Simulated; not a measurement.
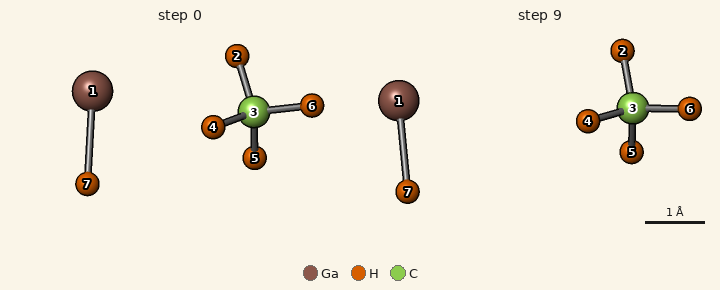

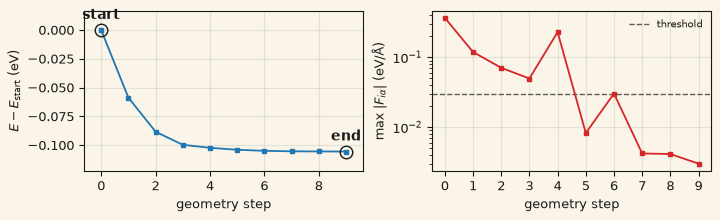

First and last geometry of a relaxation of CH5Ga, with the history of the run. A ball-and-stick model, seen at a tilt.

The run was meant to prepare an end point of a later path (reaction) calculation, from a guessed geometry; whether the relaxed structure still is that end point isn't judged here.

All numbers below come from RHF/def2-TZVP.

The input:
```yaml
crystal:
  periodic: [false, false, false]
  atoms:
    - { symbol: Ga, position_ang: [-1.021106, 0.045325, 0.40152] }
    - { symbol: H, position_ang: [1.563745, 0.194931, 1.392399] }
    - { symbol: C, position_ang: [2.166048, 0.044043, 0.489804] }
    - { symbol: H, position_ang: [1.990359, -0.943614, 0.083386] }
    - { symbol: H, position_ang: [1.920208, 0.788325, -0.256739] }
    - { symbol: H, position_ang: [3.210361, 0.141105, 0.757925] }
    - { symbol: H, position_ang: [-0.619514, -0.270215, -1.191094] }
basis:
  gaussian: { orbitals: def2-TZVP }
hamiltonian:
  xc: hf
relax:
  f_tol: 0.03
  max_steps: 50
```

Run as
```bash
dft run input.yaml --threads 2 --pin off --max-ram 3072MiB --backend cpu --events-out ev --progress --plain --runs-dir out
```

Read the history and describe the run.

It converged. Ga1 moves most after the best rigid fit: 1.01 Å. By element the largest moves are Ga 1.01 Å, H 0.76 Å, C 0.36 Å. Among the contacts that change: H2–C3 1.096 → 1.083 Å. After 9 geometry steps the energy has fallen by 0.105 eV. The largest force component goes from 0.37 to 0.003 eV/Å.

Limits of the set-up: the start holds two separate molecules, 2.8 Å apart at their closest, whose relative position is a soft coordinate and is computed without a dispersion correction; Hartree-Fock leaves out electron correlation.

The run behind this (7 atoms in its input) needed 8.7 s of wall time on 2 threads of Arm Neoverse V1, with a peak memory of 0.17 GiB. The host was shared with other jobs. The program was a development build.
